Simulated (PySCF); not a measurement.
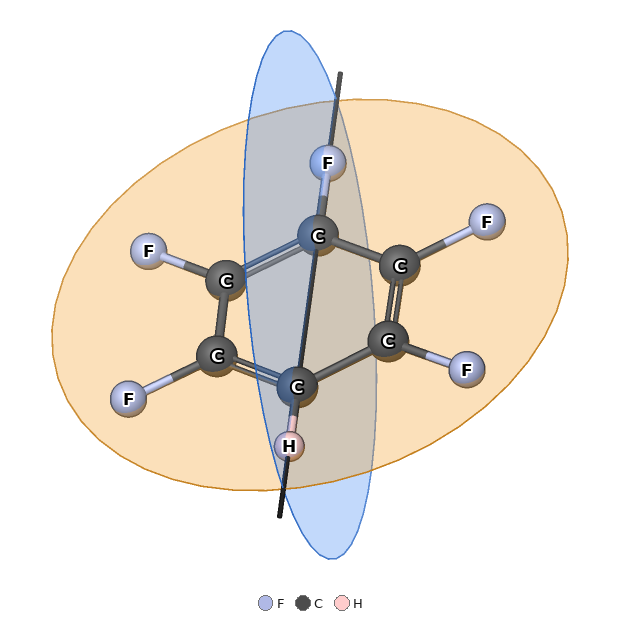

All proper rotation axes (lines) and mirror planes (discs) of the structure are drawn in. Depth is shown by fading: the farther an atom, the more it takes the colour of the background. The computed structure is the end point of a PBE0-D3(BJ)/def2-TZVP optimisation. No frequency run is at hand to confirm it as a minimum.

What is the order of each axis, and which point group results?

It has 1 C2 axis and 2 mirror planes. Point group C2v. The group has 4 operations. The geometry is achiral, and symmetry allows a dipole moment.

The PBE0-D3(BJ)/def2-TZVP geometry optimisation behind this (12 atoms in its input) took 18 min of wall time on 2 threads of Intel Xeon at 2.5 GHz, with a peak memory of 2.6 GiB. The host was shared with other jobs.
